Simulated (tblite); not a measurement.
# Frequency calculation of C$_{2}$H$_{5}$N (charge +1)

The run: frequency calculation of C$_{2}$H$_{5}$N, charge +1, multiplicity 2, SMILES [CH2]C=[NH2+]. Method and program: GFN2-xTB harmonic vibrations, gas phase (tblite 0.8.0).

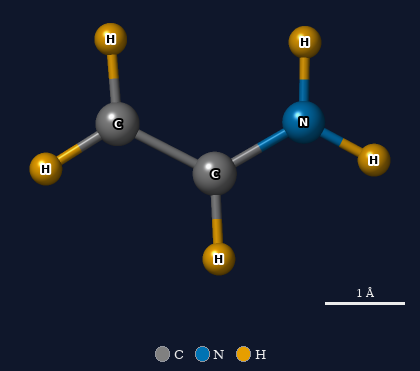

*The structure (ball-and-stick view, seen on its broad side).*

Bond lengths as drawn: C–C 1.39 Å, C–H 1.08 to 1.09 Å, C–N 1.31 Å and H–N 1.02 Å.

The input:
```
{"job": {"kind": "ir", "xc": "GFN2-xTB", "basis": "xTB"}, "charge": 1, "multiplicity": 2}
C      0.788373    -0.204369     0.437819
C     -0.389783    -0.496214    -0.234386
N     -1.517772     0.129093     0.003335
H      0.831841     0.565189     1.196270
H      1.697436    -0.742593     0.217529
H     -0.399295    -1.272932    -0.994113
H     -2.370793    -0.099927    -0.498241
H     -1.573027     0.867221     0.702313
```

The first line tells a small driver script what to run in tblite; the rest is the geometry in Å.

Run on 1 CPU thread, shared host.

Command:
```bash
OMP_NUM_THREADS=1 python <driver script> task.json out
```

Output:
```
mode    cm-1     km/mol
  1     319.8      3.56
  2     447.5      4.59
  3     526.5     11.38
  4     722.9    211.47
  5     872.8     31.35
  6     904.8      5.43
  7     953.0     62.63
  8    1024.3     25.34
  9    1235.5      0.88
 10    1277.7     14.93
 11    1348.6     25.83
 12    1424.2     47.42
 13    1526.6     71.06
 14    3033.0      6.11
 15    3069.4     32.12
 16    3119.5     31.63
 17    3327.9    113.56
 18    3382.8    137.46
ZPE 170.567  H(298)-E 183.656  G(298)-E 103.967 kJ/mol  S 267.28 J/(mol K)
```

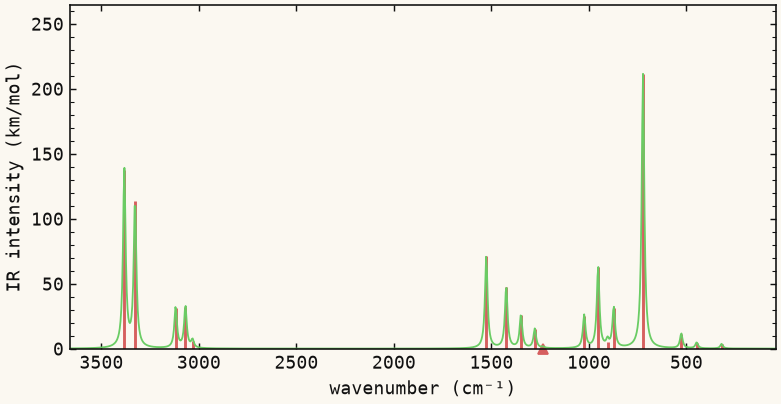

*Harmonic infrared spectrum, unscaled: sticks (degenerate modes added up, dark ones marked on the axis) with a Lorentzian envelope of 16 cm⁻¹ full width, scaled to the tallest stick.*

18 modes from 320 to 3383 cm⁻¹, none imaginary. The strongest line is at 723 cm⁻¹ (211 km/mol).

Results in brief:

- outcome: converged
- total energy: −250.9109 eV
- zero-point energy: 40.7660 kcal/mol
- peak memory: 0.43 GiB

A run of the GFN2-xTB harmonic vibrations calculation behind this (8 atoms in its input) took 0.07 s on one thread of AMD EPYC 9R45. The machine was shared, so the time is rough.
